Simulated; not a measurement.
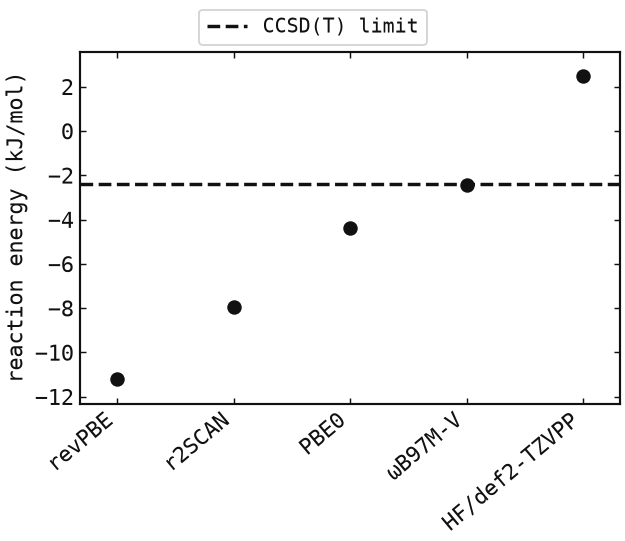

Electronic reaction energy of C₂H₇NO (CC(N)O) + HCl (Cl) → C₂H₅ClO (CC(O)Cl) + NH₃ (N) (SMILES in brackets) at several levels (functionals in def2-TZVPP unless a basis is named), isolated molecules at PBE0-D4 triple-zeta geometries, minima by their frequencies, no zero-point or thermal terms. The line is frozen-core CCSD(T) at the basis limit (MP2 extrapolated from triple and quadruple zeta, plus CCSD(T) less MP2 in a smaller set). No dispersion term is added to revPBE, r2SCAN and PBE0.

Which level comes closest to the line (CCSD(T) limit), and which misses most?

Closest ωB97M-V (−2.5 kJ/mol), against −2.4 kJ/mol; farthest revPBE (−11.2 kJ/mol).

Give the values.

| level | kJ/mol | less CCSD(T) limit |
| --- | --- | --- |
| revPBE | −11.2 | −8.8 |
| r2SCAN | −8.0 | −5.6 |
| PBE0 | −4.4 | −2.0 |
| ωB97M-V | −2.5 | −0.1 |
| HF/def2-TZVPP | 2.5 | 4.9 |
| CCSD(T) limit | −2.4 | 0.0 |
